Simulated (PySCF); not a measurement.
NMR shielding calculation of CH10B2N2

The run: NMR shielding calculation of CH10B2N2. Method and program: GIAO BP86/pcSseg-1 NMR shielding, non-relativistic, IEF-PCM dichloromethane (PySCF 2.14.0).

The geometry comes from this level: GFN2-xTB. It belongs to a series of runs on one base structure; here: solvent dichloromethane; BP86/pcSseg-1; aux def2-qzvpp-jkfit. Figures and captions count atoms from 1; the log counts them from 0 in places.

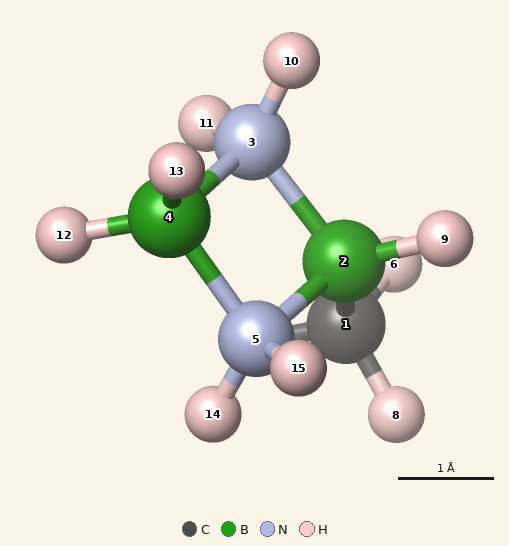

Fig. 1: The structure (ball-and-stick view, seen at a tilt; atoms are numbered from 1 in the order of the input). Bond lengths as drawn: B–C 1.61 Å, B–H 1.19 Å, B–N 1.59 Å, C–H 1.09 Å and H–N 1.01 Å.

Input:
```
{"job": {"kind": "nmr", "xc": "BP86", "basis": "pcSseg-1", "solvent": "dichloromethane", "pop": false, "scf": {"aux": "def2-qzvpp-jkfit"}}, "charge": 0, "multiplicity": 1}
C      1.811210    -0.195516    -0.120258
B      0.426161     0.382928     0.474463
N     -0.519446     0.956627    -0.667520
B     -1.587342    -0.155715    -0.284553
N     -0.606296    -0.782812     0.795850
H      2.460096     0.599307    -0.484248
H      1.647765    -0.883024    -0.950115
H      2.378723    -0.734625     0.636545
H      0.533183     1.143140     1.381474
H     -0.825489     1.912461    -0.544869
H     -0.137994     0.866247    -1.600330
H     -1.806092    -0.900967    -1.183604
H     -2.553998     0.314852     0.218793
H     -0.265455    -1.706854     0.563561
H     -0.959440    -0.808062     1.742900
```

The first line tells a small driver script what to run in PySCF; the rest is the geometry in Å.

Machine: 1 CPU thread, shared host.

Command:
```bash
OMP_NUM_THREADS=1 python <driver script> task.json out
```

The program's output:
```
final grid: 109328 points
cycle   1  E = -203.2912836232  dE =  2.595e-01  |g| = 6.360e-01  |ddm| = 3.233e+00
cycle   2  E = -203.1627505484  dE =  1.285e-01  |g| = 9.610e-01  |ddm| = 1.594e+00
cycle   3  E = -203.4036888095  dE = -2.409e-01  |g| = 8.840e-02  |ddm| = 1.028e+00
cycle   4  E = -203.4053366392  dE = -1.648e-03  |g| = 3.836e-02  |ddm| = 9.907e-02
cycle   5  E = -203.4056471883  dE = -3.105e-04  |g| = 7.023e-03  |ddm| = 2.952e-02
cycle   6  E = -203.4056572857  dE = -1.010e-05  |g| = 3.047e-03  |ddm| = 9.562e-03
cycle   7  E = -203.4056598041  dE = -2.518e-06  |g| = 4.045e-04  |ddm| = 2.884e-03
cycle   8  E = -203.4056598416  dE = -3.751e-08  |g| = 1.047e-04  |ddm| = 4.580e-04
cycle   9  E = -203.4056598443  dE = -2.716e-09  |g| = 3.531e-05  |ddm| = 1.351e-04
cycle  10  E = -203.4056598446  dE = -3.495e-10  |g| = 5.216e-06  |ddm| = 4.305e-05
converged SCF energy = -203.4056598446

GIAO shielding tensors (ppm)
atom      isotropic    diamagn.    paramagn.     s11        s22        s33       span
  0 C      173.970     249.478     -75.509    165.525    171.183    185.201     19.676
  1 B      105.911     187.512     -81.600     91.409    107.461    118.864     27.456
  2 N      230.626     317.807     -87.180    207.323    233.967    250.588     43.265
  3 B      112.448     189.864     -77.416     97.058    111.601    128.685     31.627
  4 N      230.405     317.834     -87.429    206.983    233.719    250.512     43.529
  5 H       31.691      30.325       1.366     28.275     28.709     38.091      9.816
  6 H       31.856      32.029      -0.173     28.884     30.661     36.024      7.141
  7 H       31.700      30.351       1.349     28.295     28.751     38.056      9.761
  8 H       28.378      30.827      -2.449     27.270     27.865     29.998      2.728
  9 H       29.461      30.372      -0.911     23.320     25.603     39.458     16.138
 10 H       30.068      31.873      -1.805     24.744     27.275     38.185     13.441
 11 H       28.640      30.672      -2.032     25.005     28.628     32.287      7.283
 12 H       28.537      30.439      -1.902     25.080     28.965     31.566      6.486
 13 H       30.073      31.910      -1.838     24.771     27.290     38.157     13.387
 14 H       29.465      30.396      -0.931     23.329     25.613     39.454     16.125
```

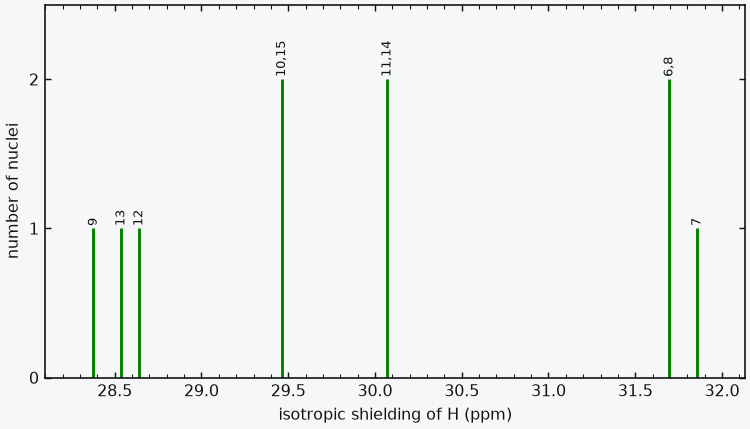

Fig. 2: Isotropic shieldings of the hydrogen nuclei in this fixed geometry, labelled by atom number; shielding grows to the right, so chemical shift grows to the left. The least shielded is H9 (28.4 ppm), the most shielded H7 (31.9 ppm).

Results in brief:

```json
{"quantity": "outcome", "value": "converged"}
{"quantity": "total energy", "value": "−203.405660 hartree"}
{"quantity": "HOMO", "value": "−6.58 eV"}
{"quantity": "LUMO", "value": "0.64 eV"}
{"quantity": "dipole moment", "value": "0.37 D"}
{"quantity": "isotropic shielding, C", "value": "174.0 ppm"}
{"quantity": "isotropic shielding, B", "value": "105.9 to 112.4 ppm"}
{"quantity": "isotropic shielding, N", "value": "230.4 to 230.6 ppm"}
{"quantity": "isotropic shielding, H", "value": "28.4 to 31.9 ppm"}
{"quantity": "wall time", "value": "11 s"}
{"quantity": "peak memory", "value": "0.7 GiB"}
```

Notes:

Settings chosen away from the usual ones: solvent dichloromethane; BP86/pcSseg-1; aux def2-qzvpp-jkfit.

Hardware used: one thread of Intel Xeon Platinum 8488C. The machine was shared with other jobs.
